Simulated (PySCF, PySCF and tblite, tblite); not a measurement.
**C₄H₈OSe: a path driven as ring inversion, and NMR exchange**

How fast is ring inversion in C₄H₈OSe (`C1C[Se]CCO1`), and when do the exchanging lines merge?

Programs: PySCF 2.14.0 with density-fitted response routines of our own, and tblite 0.8.0. All values are computed, except where a source is named. Atoms count from 0 throughout.

### 1 The starting structure

14 atoms, charge 0, multiplicity 1; geometry from: force field or distance geometry start.

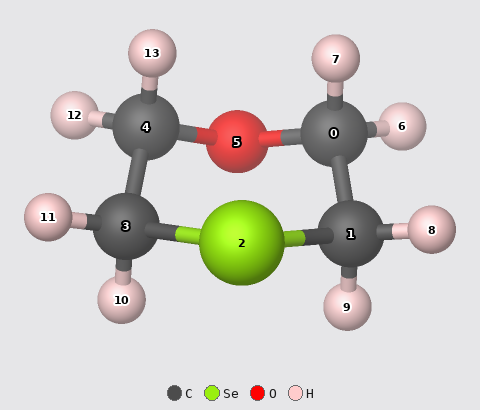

The starting geometry (carbon dark grey, selenium green, oxygen red, hydrogen pink), atoms numbered.

### 2 GFN2-xTB relaxation, start minimum

The job: settings as JSON, then the geometry in Å.

```
{"job": {"xc": "GFN2-xTB", "basis": "xTB", "kind": "relax"}, "charge": 0, "multiplicity": 1}
C      0.996100     0.972400    -0.022500
C      1.502200    -0.443200    -0.230300
Se     0.431500    -1.714300     0.794900
C     -1.220900    -1.009100    -0.002300
C     -1.285300     0.499600     0.174700
O     -0.293600     1.137600    -0.613100
H      1.689100     1.674200    -0.532600
H      0.999100     1.257400     1.061700
H      2.561100    -0.517900     0.138200
H      1.475500    -0.716700    -1.293800
H     -1.262600    -1.288800    -1.072100
H     -2.089000    -1.486000     0.524700
H     -2.279600     0.845800    -0.189200
H     -1.224300     0.788500     1.239500
```

Command:

```
> OMP_NUM_THREADS=1 python ens_run.py task.json out
```

This one command runs the whole study; its stages follow in the order run.

The log of the run:

```text
step      E/eV     max force
  0    -540.65912    1.277
  1    -540.73289    0.620
  2    -540.75337    0.336
  3    -540.76367    0.246
  4    -540.76973    0.185
  5    -540.77367    0.162
  6    -540.77627    0.113
  7    -540.77749    0.078
  8    -540.77824    0.075
  9    -540.77875    0.062
 10    -540.77912    0.053
 11    -540.77940    0.041
 12    -540.77962    0.044
 13    -540.77981    0.037
 14    -540.77998    0.031
 15    -540.78013    0.031
 16    -540.78025    0.027
 17    -540.78032    0.021
 18    -540.78037    0.015
 19    -540.78039    0.013
 20    -540.78041    0.011
 21    -540.78043    0.008
 22    -540.78044    0.011
 23    -540.78045    0.013
 24    -540.78046    0.009
 25    -540.78046    0.005
 26    -540.78046    0.004
 27    -540.78046    0.004
 28    -540.78047    0.004
 29    -540.78047    0.002
```

It took 0.17 s on 1 thread of Arm Neoverse V1, shared host.

Gain 0.121 eV; displacement 0.04 Å root mean square.

### 3 Relaxed scan, ring torsion 3 driven

The job: settings as JSON, then the geometry in Å.

```
{"job": {"xc": "GFN2-xTB", "basis": "xTB", "coordinate": [["t", [2, 3, 4, 5], 1.0]], "kind": "drive"}, "charge": 0, "multiplicity": 1}
C      1.001051     0.977387    -0.027413
C      1.526118    -0.436851    -0.226097
Se     0.424858    -1.721195     0.782608
C     -1.241995    -1.014205     0.007166
C     -1.296892     0.497862     0.167777
O     -0.292181     1.178207    -0.545772
H      1.638802     1.683085    -0.568340
H      1.020272     1.231675     1.044365
H      2.547719    -0.525428     0.141498
H      1.483763    -0.721684    -1.278770
H     -1.258965    -1.292559    -1.047968
H     -2.071198    -1.489515     0.529777
H     -2.240858     0.874374    -0.237785
H     -1.241170     0.758373     1.236786
```

The log of the run:

```text
point  coordinate     E/eV
  0     51.000     -540.73423
  1     37.000     -540.62826
  2     22.400     -540.51262
  3      6.900     -540.55810
  4     -7.000     -540.57208
  5    -21.700     -540.58658
  6    -35.600     -540.58326
  7    -50.100     -540.54931
  8    -65.000     -540.61417
```

Wall time 2.2 s (1 thread of Arm Neoverse V1, shared host).

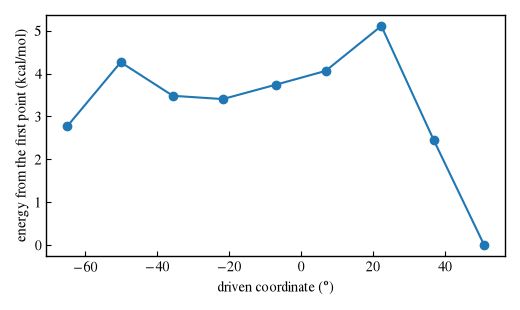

Energy along the scan.

### 4 Relaxed scan, ring torsion 0 driven

The job: settings as JSON, then the geometry in Å.

```
{"job": {"xc": "GFN2-xTB", "basis": "xTB", "coordinate": [["t", [5, 0, 1, 2], 1.0]], "kind": "drive"}, "charge": 0, "multiplicity": 1}
C      1.057150     0.768029     0.362120
C      1.412053    -0.372796    -0.574627
Se     0.277045    -1.941005    -0.162205
C     -1.237038    -0.834184     0.469769
C     -1.235217     0.492757    -0.267793
O     -0.194007     1.370438     0.105890
H      1.784554     1.579058     0.254982
H      1.100980     0.408303     1.402766
H      2.446463    -0.680497    -0.427205
H      1.261042    -0.092787    -1.618120
H     -2.149016    -1.389614     0.255056
H     -1.143673    -0.691226     1.547220
H     -1.202817     0.303333    -1.352836
H     -2.156267     1.042521    -0.049145
```

The log of the run:

```text
point  coordinate     E/eV
  0    -58.700     -540.58476
  1    -44.100     -540.56090
  2    -30.700     -540.58974
  3    -17.600     -540.57265
  4     -3.600     -540.57450
  5     10.100     -540.58200
  6     23.600     -540.58798
  7     37.100     -540.58527
  8     50.500     -540.56195
  9     64.900     -540.61436
```

It took 2.5 s on 1 thread of Arm Neoverse V1, shared host.

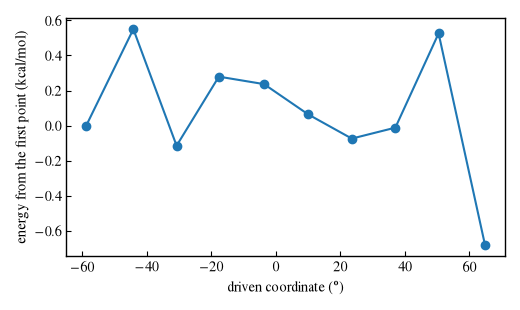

Energy along the scan.

### 5 Relaxed scan, ring torsion 3 driven

The job: settings as JSON, then the geometry in Å.

```
{"job": {"xc": "GFN2-xTB", "basis": "xTB", "coordinate": [["t", [2, 3, 4, 5], 1.0]], "kind": "drive"}, "charge": 0, "multiplicity": 1}
C      1.037095     0.690404    -0.547876
C      1.444167    -0.597099     0.145952
Se     0.038526    -1.963885    -0.124878
C     -1.415485    -0.625648    -0.232576
C     -1.053591     0.582492     0.612471
O     -0.021601     1.384554     0.077823
H      0.781409     0.470912    -1.597059
H      1.873926     1.396221    -0.545605
H      1.586775    -0.444338     1.216687
H      2.360946    -0.992494    -0.289333
H     -1.565349    -0.350015    -1.277386
H     -2.316660    -1.103284     0.149557
H     -1.915175     1.252973     0.693375
H     -0.788545     0.247154     1.628123
```

The log of the run:

```text
point  coordinate     E/eV
  0     58.700     -540.58509
  1     44.000     -540.56125
  2     30.700     -540.58982
  3     17.500     -540.57240
  4      3.500     -540.57465
  5    -10.200     -540.58209
  6    -23.700     -540.58814
  7    -37.200     -540.58522
  8    -50.600     -540.56170
  9    -65.000     -540.61455
```

It took 2.6 s on 1 thread of Arm Neoverse V1, shared host.

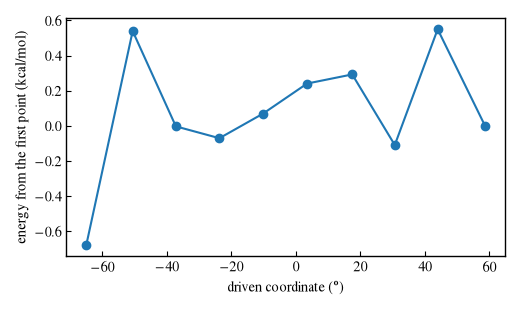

Energy along the scan.

### 6 Relaxed scan, ring torsion 0 driven

The job: settings as JSON, then the geometry in Å.

```
{"job": {"xc": "GFN2-xTB", "basis": "xTB", "coordinate": [["t", [5, 0, 1, 2], 1.0]], "kind": "drive"}, "charge": 0, "multiplicity": 1}
C      1.064156     0.766290     0.350343
C      1.412994    -0.383132    -0.578079
Se     0.276296    -1.945095    -0.147659
C     -1.236244    -0.829426     0.472223
C     -1.229334     0.491752    -0.275728
O     -0.186555     1.369509     0.093088
H      1.793388     1.574448     0.234196
H      1.110469     0.415137     1.393823
H      2.447306    -0.691958    -0.432415
H      1.258349    -0.111476    -1.623244
H     -2.149275    -1.384040     0.259704
H     -1.145136    -0.678103     1.548749
H     -1.195626     0.293807    -1.359224
H     -2.149165     1.045850    -0.063097
```

The log of the run:

```text
point  coordinate     E/eV
  0    -58.800     -540.58497
  1    -44.100     -540.56085
  2    -30.700     -540.58972
  3    -17.600     -540.57269
  4     -3.600     -540.57461
  5     10.100     -540.58198
  6     23.600     -540.58797
  7     37.100     -540.58528
  8     50.500     -540.56196
  9     64.900     -540.61436
```

It took 2.6 s on 1 thread of Arm Neoverse V1, shared host.

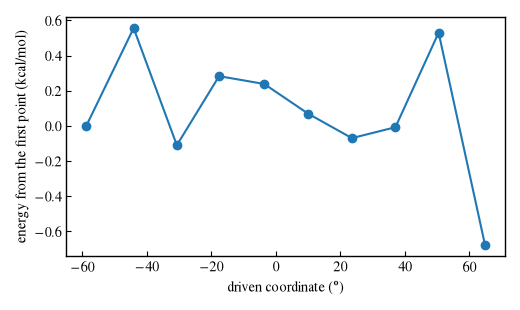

Energy along the scan.

### 7 Nudged elastic band, leg 1

The job: settings as JSON, then the geometry in Å.

```
{"job": {"xc": "GFN2-xTB", "basis": "xTB", "kind": "neb"}, "charge": 0, "multiplicity": 1}
C      1.001051     0.977387    -0.027413
C      1.526118    -0.436851    -0.226097
Se     0.424858    -1.721195     0.782608
C     -1.241995    -1.014205     0.007166
C     -1.296892     0.497862     0.167777
O     -0.292181     1.178207    -0.545772
H      1.638802     1.683085    -0.568340
H      1.020272     1.231675     1.044365
H      2.547719    -0.525428     0.141498
H      1.483763    -0.721684    -1.278770
H     -1.258965    -1.292559    -1.047968
H     -2.071198    -1.489515     0.529777
H     -2.240858     0.874374    -0.237785
H     -1.241170     0.758373     1.236786
```

The log of the run:

```text
image   E - E0 / eV
  0       0.0000
  1       0.0971
  2       0.2700
  3       0.3178
  4       0.2355
  5       0.2006
  6       0.1896
```

Wall time 3.9 s (1 thread of Arm Neoverse V1, shared host).

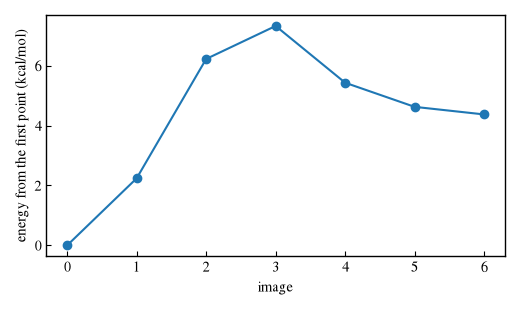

Energy along the band.

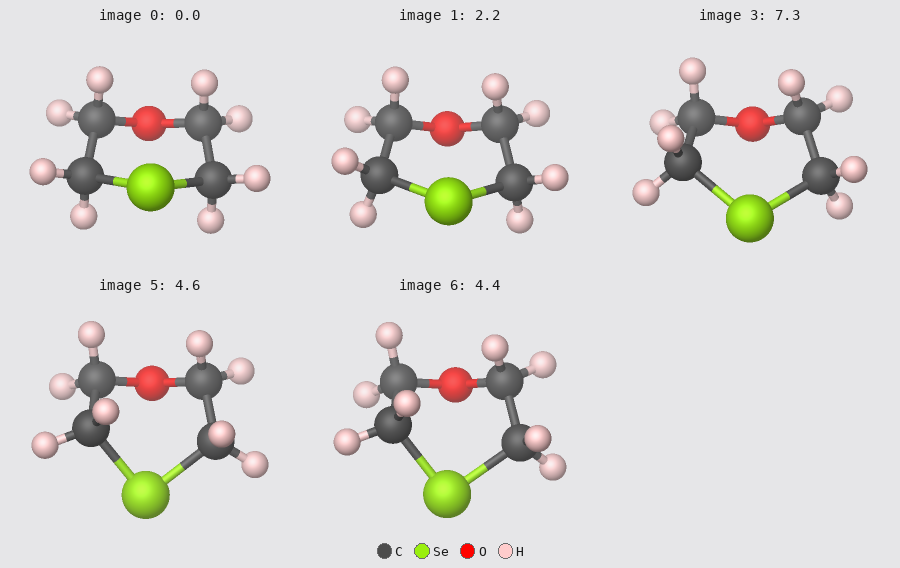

Images along the band, with energies in kcal/mol.

### 8 Saddle search, leg 1

The job: settings as JSON, then the geometry in Å.

```
{"job": {"xc": "GFN2-xTB", "basis": "xTB", "kind": "saddle"}, "charge": 0, "multiplicity": 1}
C      0.987004     0.895191     0.072151
C      1.680682    -0.397996    -0.310958
Se     0.396849    -1.909043    -0.286937
C     -1.299435    -0.989275     0.193677
C     -1.332463     0.527758    -0.044954
O     -0.200199     1.078031    -0.666154
H      1.638013     1.740871    -0.175117
H      0.773073     0.923389     1.149510
H      2.500346    -0.633353     0.367829
H      2.051158    -0.336701    -1.334458
H     -2.047938    -1.495677    -0.415948
H     -1.491669    -1.220481     1.242341
H     -2.160758     0.780620    -0.710625
H     -1.494663     1.036666     0.919643
```

The log of the run:

```text
step      E/eV     max force
  0    -540.46270   0.0271
  1    -540.46021   0.0570
  2    -540.46102   0.0178
  3    -540.46037   0.0280
  4    -540.46042   0.0024
lowest wavenumbers (cm-1): -142.6 83.4 233.2 359.3 409.2 496.0
```

Wall time 1.4 s (1 thread of Arm Neoverse V1, shared host).

Point group C1; 1 imaginary mode, 143i cm⁻¹, carried by C3, H10, H11. Steps downhill from it reached both ends.

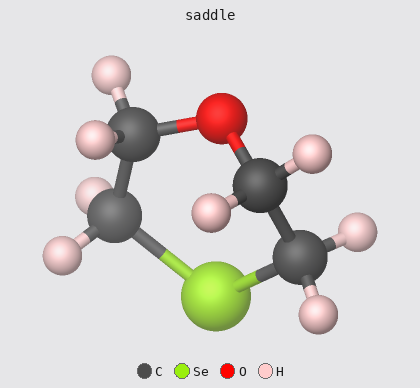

The saddle point.

### 9 Nudged elastic band, leg 2

The job: settings as JSON, then the geometry in Å.

```
{"job": {"xc": "GFN2-xTB", "basis": "xTB", "kind": "neb"}, "charge": 0, "multiplicity": 1}
C      0.957810     0.883640     0.053774
C      1.585299    -0.459898    -0.329411
Se     0.175471    -1.693731    -0.953666
C     -1.172417    -0.934762     0.255612
C     -1.371385     0.539864    -0.095764
O     -0.228580     1.134903    -0.663910
H      1.642512     1.695895    -0.206449
H      0.762853     0.931103     1.133810
H      2.107973    -0.917770     0.512321
H      2.274072    -0.352230    -1.166693
H     -2.093702    -1.503167     0.138950
H     -0.796637    -1.068999     1.272652
H     -2.145348     0.649748    -0.857750
H     -1.676121     1.095614     0.807063
```

The log of the run:

```text
image   E - E0 / eV
  0       0.0000
  1       0.0011
  2       0.0070
  3       0.0303
  4       0.0403
  5       0.0021
  6      -0.0364
```

Wall time 1.7 s (1 thread of Arm Neoverse V1, shared host).

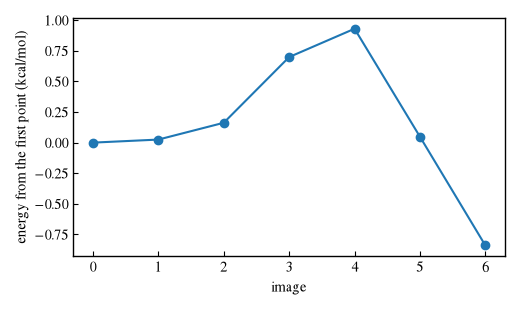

Energy along the band.

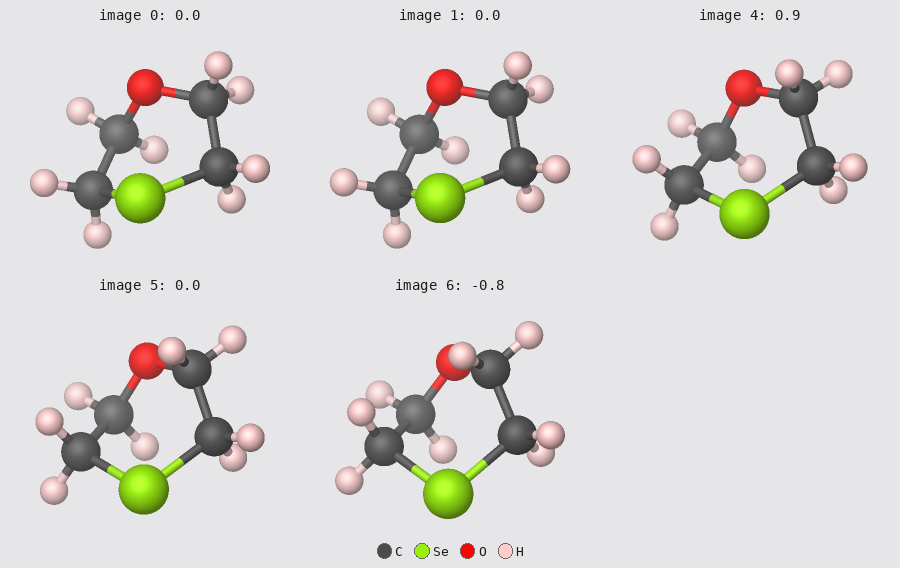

Images along the band, with energies in kcal/mol.

### 10 Saddle search, leg 2

The job: settings as JSON, then the geometry in Å.

```
{"job": {"xc": "GFN2-xTB", "basis": "xTB", "kind": "saddle"}, "charge": 0, "multiplicity": 1}
C      0.999993     0.788156     0.254435
C      1.554870    -0.422398    -0.480229
Se     0.210168    -1.878576    -0.536196
C     -1.187585    -0.848633     0.393029
C     -1.348870     0.533020    -0.214848
O     -0.164129     1.309274    -0.335888
H      1.728938     1.602107     0.192055
H      0.841249     0.558193     1.317034
H      2.445656    -0.804307     0.018963
H      1.791340    -0.163283    -1.512430
H     -2.113067    -1.412073     0.277219
H     -0.931846    -0.805814     1.453256
H     -1.764538     0.439065    -1.225069
H     -2.062179     1.105270     0.398668
```

The log of the run:

```text
step      E/eV     max force
  0    -540.55050   0.0141
  1    -540.54968   0.0328
  2    -540.54974   0.0032
lowest wavenumbers (cm-1): -96.1 180.3 246.4 326.0 411.3 527.1
```

Run time: 1.4 s. Hardware: 1 thread of Arm Neoverse V1, shared host.

Point group C1; 1 imaginary mode, 96i cm⁻¹, carried by O5, C1, C4. Steps downhill from it reached both ends.

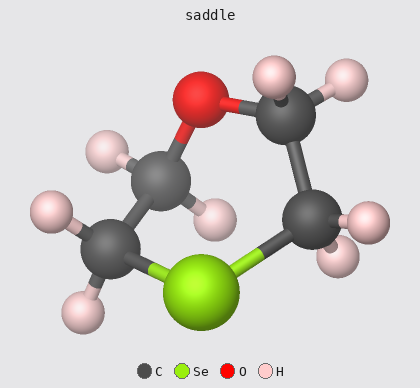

The saddle point.

### 11 Nudged elastic band, leg 3

The job: settings as JSON, then the geometry in Å.

```
{"job": {"xc": "GFN2-xTB", "basis": "xTB", "kind": "neb"}, "charge": 0, "multiplicity": 1}
C      1.057150     0.768029     0.362120
C      1.412053    -0.372796    -0.574627
Se     0.277045    -1.941005    -0.162205
C     -1.237038    -0.834184     0.469769
C     -1.235217     0.492757    -0.267793
O     -0.194007     1.370438     0.105890
H      1.784554     1.579058     0.254982
H      1.100980     0.408303     1.402766
H      2.446463    -0.680497    -0.427205
H      1.261042    -0.092787    -1.618120
H     -2.149016    -1.389614     0.255056
H     -1.143673    -0.691226     1.547220
H     -1.202817     0.303333    -1.352836
H     -2.156267     1.042521    -0.049145
```

The log of the run:

```text
image   E - E0 / eV
  0       0.0000
  1       0.0137
  2       0.0466
  3       0.0777
  4       0.0655
  5       0.0435
  6       0.0364
```

Run time: 1.3 s. Hardware: 1 thread of Arm Neoverse V1, shared host.

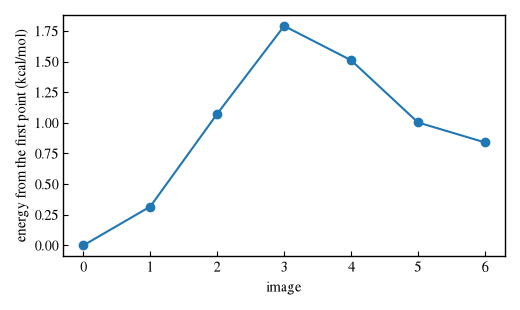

Energy along the band.

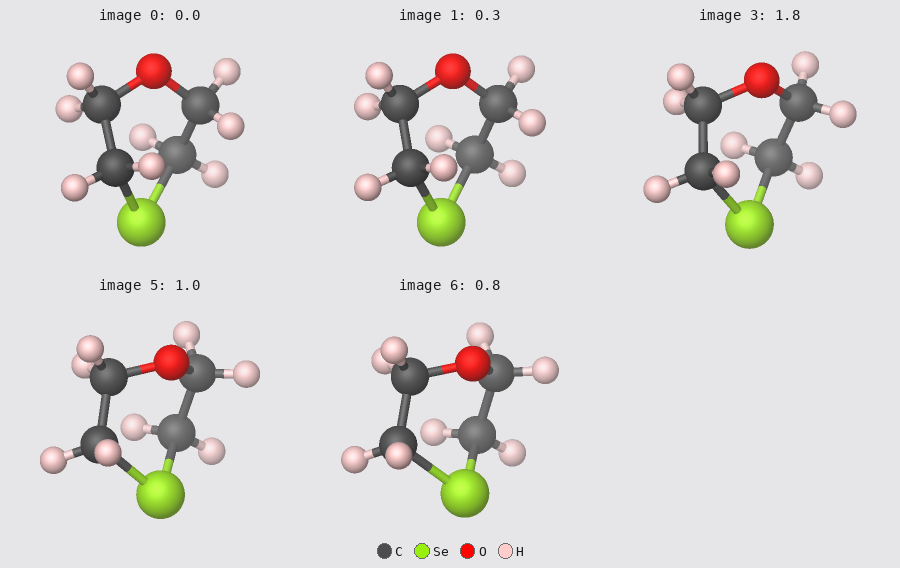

Images along the band, with energies in kcal/mol.

### 12 Saddle search, leg 3

The job: settings as JSON, then the geometry in Å.

```
{"job": {"xc": "GFN2-xTB", "basis": "xTB", "kind": "saddle"}, "charge": 0, "multiplicity": 1}
C      1.149246     0.850400     0.322872
C      1.372169    -0.408035    -0.497253
Se     0.331779    -1.932022     0.192894
C     -1.362331    -0.917344     0.368419
C     -1.190832     0.505650    -0.140567
O     -0.202091     1.226590     0.551333
H      1.650395     1.688076    -0.187954
H      1.608400     0.731366     1.311193
H      2.420967    -0.699015    -0.439975
H      1.103218    -0.267406    -1.545415
H     -2.136950    -1.442376    -0.191350
H     -1.618789    -0.908397     1.427928
H     -1.008241     0.515687    -1.223939
H     -2.116938     1.056825     0.051815
```

The log of the run:

```text
step      E/eV     max force
  0    -540.54963   0.0248
  1    -540.54966   0.0327
  2    -540.54974   0.0030
lowest wavenumbers (cm-1): -96.1 180.0 246.4 326.0 411.3 527.1
```

It took 1.4 s on 1 thread of Arm Neoverse V1, shared host.

Point group C1; 1 imaginary mode, 96i cm⁻¹, carried by O5, C3, C0. Steps downhill from it reached both ends.

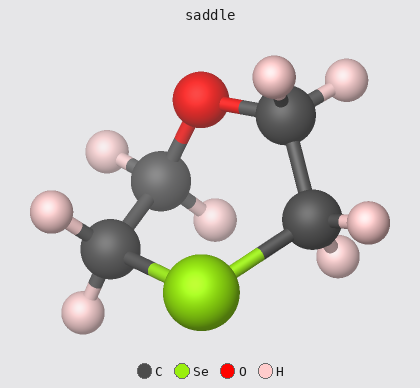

The saddle point.

[end of part 1 of 3]
